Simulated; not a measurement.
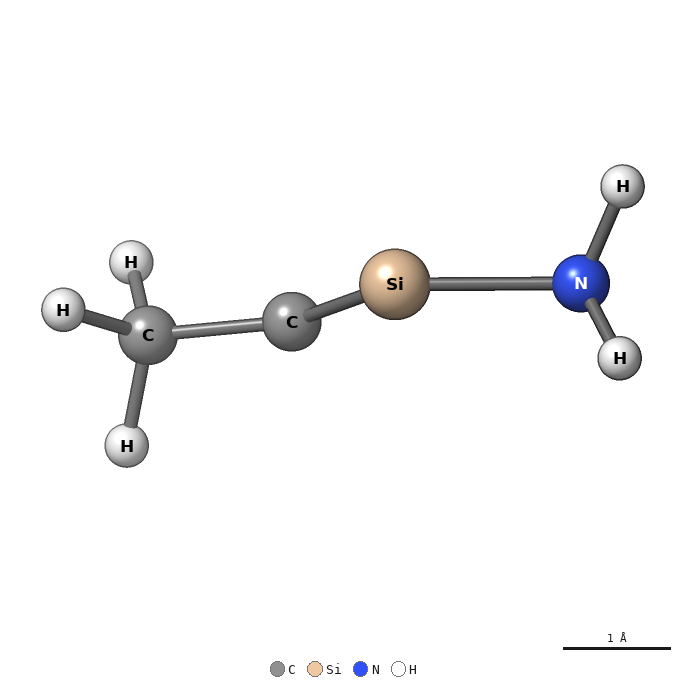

Ball-and-stick drawing of a structure.

The computed structure is the end point of a PBE-D4/def2-SVP optimisation. No frequency run is at hand to confirm it as a minimum.

What does the picture show?

Formula C₂H₅NSi. Coordination: 1 C bent; 1 Si bent; 1 N trigonal pyramidal; 1 C tetrahedral.

The calculation behind this (9 atoms in its input) took 16 s (wall time) on 2 threads of Arm Neoverse V1. The host was shared with other jobs. The program was a development build.
